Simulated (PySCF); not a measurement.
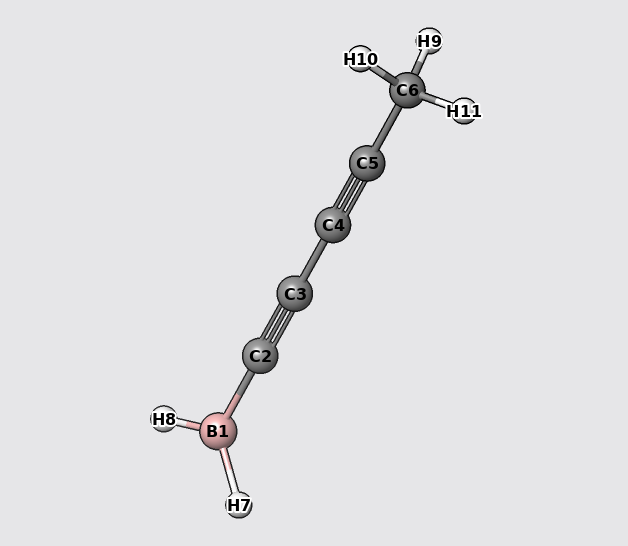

Computed geometry: PBE0-D3(BJ)/def2-SVP optimisation. No frequency run is at hand to confirm it as a minimum. Electric field gradients from the ground-state density, PBE0/6-31G (PySCF 2.14.0), non-relativistic apart from any core potentials.

Give the largest field-gradient component, the quadrupole coupling constant and the asymmetry for 11B at B1 (Q = 40.59 mb).

```tsv
atom	V_zz (a.u.)	e²qQ/h (MHz)	η
B1	0.483	4.61	0.13
```

The PBE0/6-31G NMR shielding run behind this (11 atoms in its input) took 4.7 s of wall time on one thread of Arm Neoverse V2, with a peak memory of 0.41 GiB. The host was shared with other jobs, which can slow a run.
